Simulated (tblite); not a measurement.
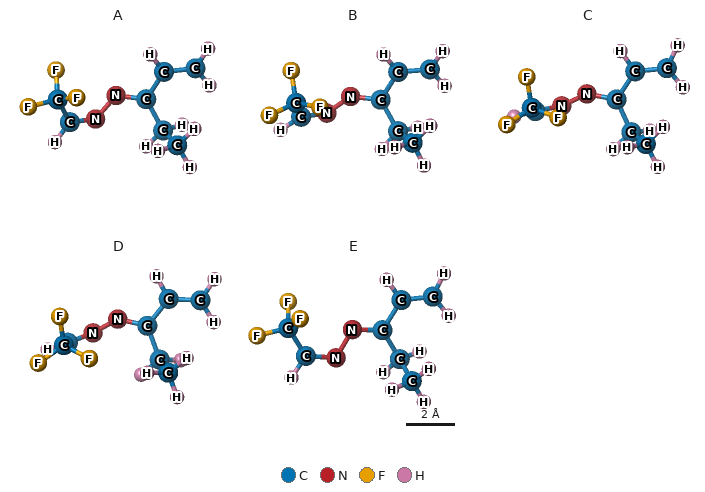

5 geometries from one relaxation of C$_{7}$H$_{9}$F$_{3}$N$_{2}$, in shuffled order. The picture is a ball-and-stick view, seen face on.

All numbers below come from tblite, GFN2-xTB geometry optimisation, gas phase. 

### Order the frames from highest to lowest energy.

E, A, B, C, D. They are steps 0, 41, 52, 71, 139, at +83.1 kJ/mol, +58.6 kJ/mol, +37.0 kJ/mol, +10.8 kJ/mol relative to the last. The largest move after the best rigid fit is that of an F atom, 1.98 Å. Largest moves by element: F 1.98 Å, H 1.65 Å, N 1.42 Å, C 0.87 Å. Among the contacts that change: N–N 1.384 → 1.255 Å, C–C 1.508 → 1.451 Å, C–N 1.308 → 1.270 Å, C–C 1.504 → 1.530 Å. Bond angles that change, for instance: C–N–N 115.0° → 136.7°, N–N–C 112.4° → 132.2°, H–C–H 104.3° → 108.2°. Among other motions, groups turn about N–N by about 65°. The energy falls by 83.1 kJ/mol in 139 geometry steps.
